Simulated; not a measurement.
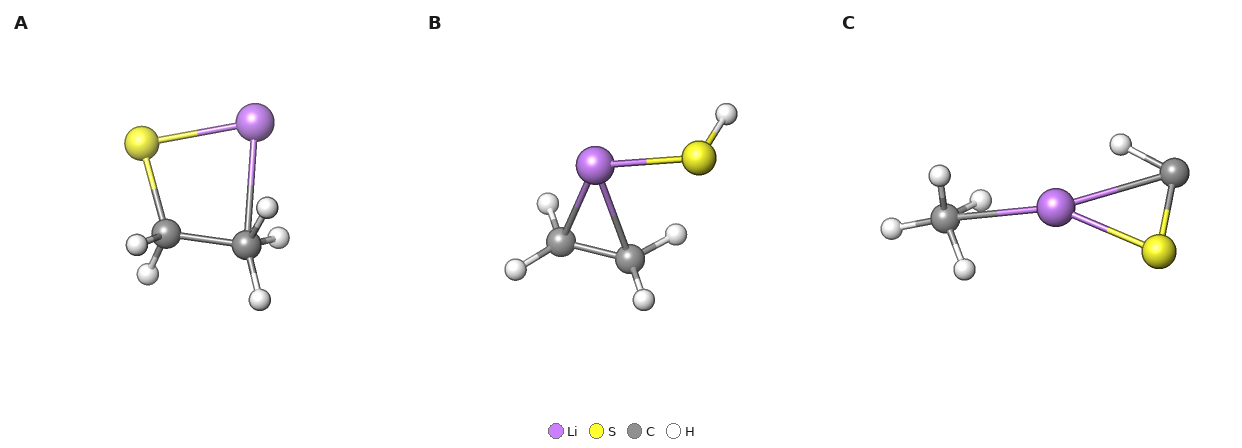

3 stationary structures of one formula. Geometries: PBE-D4/def2-SVP. Electronic energies: PBE-D4/def2-SVP, without zero-point energy. No frequency run is at hand to confirm each as a minimum. Each is one conformer, not always the lowest.

### Which structure is the most stable?

A is lowest; B lies 46.5 kJ/mol above it, C lies 255.8 kJ/mol above it.

Time and hardware: 3 timed runs behind this (inputs of 9 atoms) took 25 s to 2.7 min of wall time each, on 2 threads of Intel Xeon Platinum 8175M. The hosts were shared, so the times are rough. The program was a development build.
